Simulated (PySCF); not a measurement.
System: C₄H₅FSe (SMILES FC1=C[Se]CC1).

```xyz
11

F     2.3292    0.7310   -0.9492
C     1.4730   -0.1192   -0.3872
C     1.8207   -1.0348    0.5190
Se    0.3636   -2.1148    1.0740
C    -0.7958   -0.7885    0.1799
C     0.0572   -0.0908   -0.8737
H     2.8309   -1.1939    0.8958
H    -1.1315   -0.0815    0.9521
H    -1.6700   -1.3026   -0.2389
H     0.0026   -0.6128   -1.8476
H    -0.2789    0.9443   -1.0453
```

Geometry: PBE0-D3(BJ)/def2-SVP.

Computed with wB97X-D/def2-SVPD, SCF density, gas phase in PySCF 2.14.0.

Q: What will maps of the electron density and electron localisation function show?

A: C–F (1.33 Å): the density is about 2.4 e/Å³ at the midpoint; the ELF peaks at about 0.85 between the atoms, as expected for a polar covalent bond.
C–C (1.33 Å): the density is about 2.3 e/Å³ at the midpoint; the ELF peaks at about 0.90 between the atoms; a multiple bond.
C–Se (1.90 Å): ρ is about 1.1 e/Å³ halfway; the ELF peaks at about 0.90 between the atoms: a covalent bond.
C–H (1.09 Å): ρ is about 1.9 e/Å³ halfway; the ELF climbs to about 1 towards the hydrogen, as it does in any bond to H: an ordinary covalent bond to hydrogen.

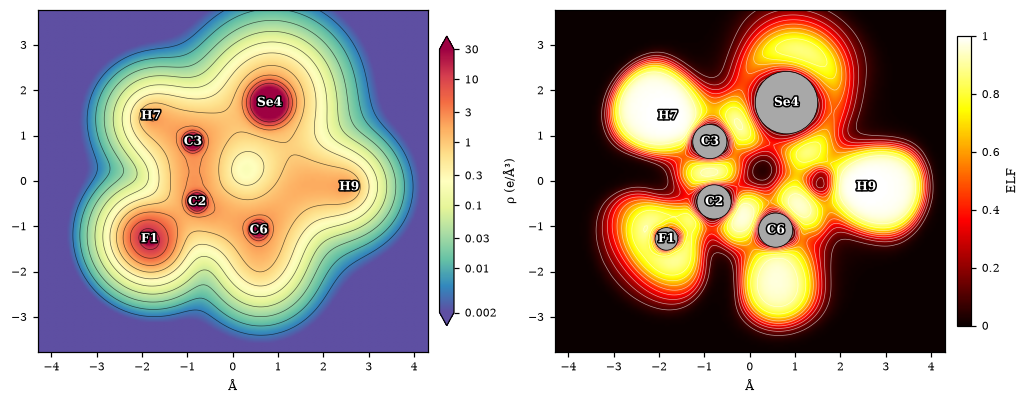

Computed electron density and electron localisation function on the plane of atoms Se4, C3 and H7, in this order. Grey discs cover the atomic cores in the ELF map. 

The TDDFT wB97X-D/def2-SVPD run behind this (11 atoms in its input) took 29 s of wall time on one thread of Intel Xeon Platinum 8488C, with a peak memory of 0.81 GiB. The host was shared with other jobs, which can slow a run.
